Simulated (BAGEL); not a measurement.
**BSiH2F3 (SMILES B[Si](F)(F)F): HF/cc-pVDZ (density fitting with qzvpp-jkfit)**

What is the vertical singlet–triplet gap of BSiH2F3 at HF/cc-pVDZ (density fitting with qzvpp-jkfit)? 

The results are computed with BAGEL 1.2.2.

1 further run of the same task is left out (set aside as unsound or not needed).

### Step 1. Starting point

BSiH2F3 has 7 atoms, charge 0, and is taken as a singlet. As SMILES, `B[Si](F)(F)F`. Geometry: relaxed at PBE0-D4/def2-TZVP.

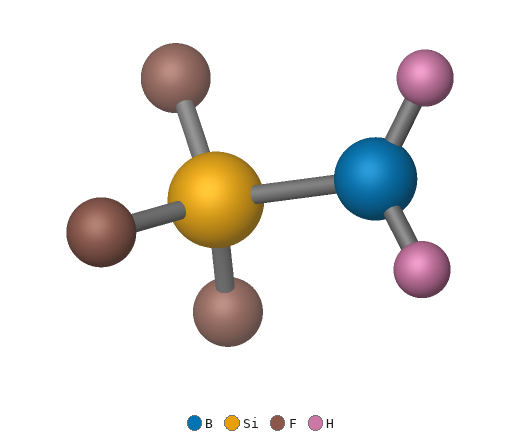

The structure, seen from a chosen angle (boron blue, silicon amber, fluorine brown, hydrogen pink).

### Step 2. The energy at HF/cc-pVDZ (density fitting with qzvpp-jkfit)

File input.json:

```json
{ "bagel" : [

{
  "title" : "molecule",
  "basis" : "cc-pvdz.json",
  "df_basis" : "qzvpp-jkfit",
  "angstrom" : true,
  "geometry" : [
    { "atom" : "B", "xyz" : [       0.237400,      -1.164700,       0.329000 ] },
    { "atom" : "Si", "xyz" : [      -0.156000,       0.719000,      -0.229000 ] },
    { "atom" : "F", "xyz" : [       1.181800,       1.433300,      -0.682800 ] },
    { "atom" : "F", "xyz" : [      -1.171200,       0.842800,      -1.434800 ] },
    { "atom" : "F", "xyz" : [      -0.772300,       1.561500,       0.959800 ] },
    { "atom" : "H", "xyz" : [       0.858700,      -1.358200,       1.328400 ] },
    { "atom" : "H", "xyz" : [      -0.117200,      -2.101700,      -0.316200 ] }
  ]
},

{ "title" : "hf", "charge" : 0 },

{ "title" : "print", "file" : "orbitals.molden", "orbitals" : true }

]}
```

The basis set cc-pVDZ is read from a file made from the Basis Set Exchange's data (not shown).

The run is started by

```sh
$ BAGEL_NUM_THREADS=1 BAGEL input.json > input.out
```

Standard output:

```text
* using 1 threads per process

  ===============================================================
  ===============================================================

  *** Geometry ***

  { "atom" : "B", "xyz" : [      0.448621,     -2.200964,      0.621720 ] },
  { "atom" : "Si", "xyz" : [     -0.294797,      1.358713,     -0.432747 ] },
  { "atom" : "F", "xyz" : [      2.233278,      2.708544,     -1.290305 ] },
  { "atom" : "F", "xyz" : [     -2.213247,      1.592661,     -2.711379 ] },
  { "atom" : "F", "xyz" : [     -1.459435,      2.950807,      1.813759 ] },
  { "atom" : "H", "xyz" : [      1.622708,     -2.566626,      2.510312 ] },
  { "atom" : "H", "xyz" : [     -0.221476,     -3.971637,     -0.597531 ] },

  Number of auxiliary basis functions:      470

  Since a DF basis is specified, we compute 2- and 3-index integrals:
    o Being stored without compression. Storage requirement is 0.027 GB

  Number of basis functions:       84
  Number of electrons      :       48

    * METHOD: MOLECULE                             0.36

  *** RHF ***

  === Nuclear Repulsion ===
   237.3236627750

      * DIIS with orbital gradients will be used.

  === RHF iteration (cc-pvdz.json) ===
      0       -612.97594775          0.01639829           0.12
      1       -613.15765514          0.01093856           0.11
      2       -613.25492263          0.00106808           0.09
      3       -613.25615108          0.00013826           0.09
      4       -613.25617452          0.00003726           0.09
      5       -613.25617701          0.00001034           0.10
      6       -613.25617720          0.00000404           0.10
      7       -613.25617721          0.00000135           0.09
      8       -613.25617722          0.00000048           0.09
      9       -613.25617722          0.00000018           0.09
     10       -613.25617722          0.00000007           0.10
     11       -613.25617722          0.00000002           0.09
     12       -613.25617722          0.00000001           0.09
    * SCF iteration converged.

    * Permanent dipole moment:
           (   -0.155633,     0.930961,    -0.261828) a.u.

    * METHOD: HF                                   1.50

    * METHOD: PRINT                                0.03

  ===============================================================
```

Wall time 2.1 s (1 thread of Arm Neoverse N1, shared host); peak memory 0.12 GiB.

### Step 3. The triplet

File input.json:

```json
{ "bagel": [

{
  "title": "molecule",
  "basis": "cc-pvdz.json",
  "df_basis": "qzvpp-jkfit",
  "angstrom": "true",
  "geometry": [
    { "atom": "B", "xyz": [    0.237400,   -1.164700,    0.329000 ] },
    { "atom": "Si", "xyz": [   -0.156000,    0.719000,   -0.229000 ] },
    { "atom": "F", "xyz": [    1.181800,    1.433300,   -0.682800 ] },
    { "atom": "F", "xyz": [   -1.171200,    0.842800,   -1.434800 ] },
    { "atom": "F", "xyz": [   -0.772300,    1.561500,    0.959800 ] },
    { "atom": "H", "xyz": [    0.858700,   -1.358200,    1.328400 ] },
    { "atom": "H", "xyz": [   -0.117200,   -2.101700,   -0.316200 ] }
  ]
},
{ "title": "uhf", "charge": 0, "nopen": 2 },
{ "title": "print", "file": "orbitals.molden", "orbitals": "true" }

]}
```

The basis set cc-pVDZ is read from a file made from the Basis Set Exchange's data (not shown).

The run is started by

```sh
$ BAGEL_NUM_THREADS=1 BAGEL input.json > input.out
```

Standard output:

```text
* using 1 threads per process

  ===============================================================
  ===============================================================

  *** Geometry ***

  { "atom" : "B", "xyz" : [      0.448621,     -2.200964,      0.621720 ] },
  { "atom" : "Si", "xyz" : [     -0.294797,      1.358713,     -0.432747 ] },
  { "atom" : "F", "xyz" : [      2.233278,      2.708544,     -1.290305 ] },
  { "atom" : "F", "xyz" : [     -2.213247,      1.592661,     -2.711379 ] },
  { "atom" : "F", "xyz" : [     -1.459435,      2.950807,      1.813759 ] },
  { "atom" : "H", "xyz" : [      1.622708,     -2.566626,      2.510312 ] },
  { "atom" : "H", "xyz" : [     -0.221476,     -3.971637,     -0.597531 ] },

  Number of auxiliary basis functions:      470

  Since a DF basis is specified, we compute 2- and 3-index integrals:
    o Being stored without compression. Storage requirement is 0.027 GB

  Number of basis functions:       84
  Number of electrons      :       48

    * METHOD: MOLECULE                             0.36

  *** Open-shell HF ***

  === Nuclear Repulsion ===
   237.3236627750

      * DIIS with orbital gradients will be used.

  === UHF iteration (cc-pvdz.json) ===
      0       -612.84738737          0.03109985           0.19
      1       -613.01848040          0.02147236           0.19
      2       -613.07848498          0.01264799           0.19
      3       -613.11466086          0.00136817           0.19
      4       -613.11553165          0.00057523           0.19
      5       -613.11579718          0.00015315           0.19
      6       -613.11583215          0.00006375           0.19
      7       -613.11584006          0.00003900           0.19
      8       -613.11584298          0.00002765           0.19
      9       -613.11584436          0.00002021           0.19
     10       -613.11584519          0.00001223           0.19
     11       -613.11584553          0.00000523           0.19
     12       -613.11584563          0.00000214           0.19
     13       -613.11584565          0.00000116           0.19
     14       -613.11584565          0.00000057           0.19
     15       -613.11584566          0.00000039           0.19
     16       -613.11584566          0.00000028           0.19
     17       -613.11584566          0.00000020           0.19
     18       -613.11584566          0.00000015           0.19
     19       -613.11584566          0.00000011           0.19
     20       -613.11584566          0.00000008           0.19
     21       -613.11584566          0.00000004           0.19
     22       -613.11584566          0.00000002           0.19
     23       -613.11584566          0.00000001           0.19
     24       -613.11584566          0.00000001           0.19
    * SCF iteration converged.

    * S^2 (UHF) is 2.0083

    * Permanent dipole moment:
           (   -0.031151,     0.227988,    -0.060059) a.u.

    * METHOD: UHF                                  4.99

    * METHOD: PRINT                                0.03

  ===============================================================
```

It took 5.7 s on 1 thread of Arm Neoverse N1, shared host; peak memory 0.12 GiB.

### Step 4. Summary of results

Level: HF/cc-pVDZ (density fitting with qzvpp-jkfit).

```
                                        quantity          value
                           singlet: total energy  -613.25618 Eh
                          singlet: dipole moment         2.49 D
                            singlet: HOMO energy      -13.05 eV
                            singlet: LUMO energy        0.48 eV
                          singlet: HOMO–LUMO gap       13.52 eV
                           triplet: total energy  -613.11585 Eh
                          triplet: dipole moment         0.60 D
                                   triplet: ⟨S²⟩          2.008
vertical energy of the triplet above the singlet       3.819 eV
```

At this shape the triplet lies 3.82 eV (88 kcal/mol) above the singlet.
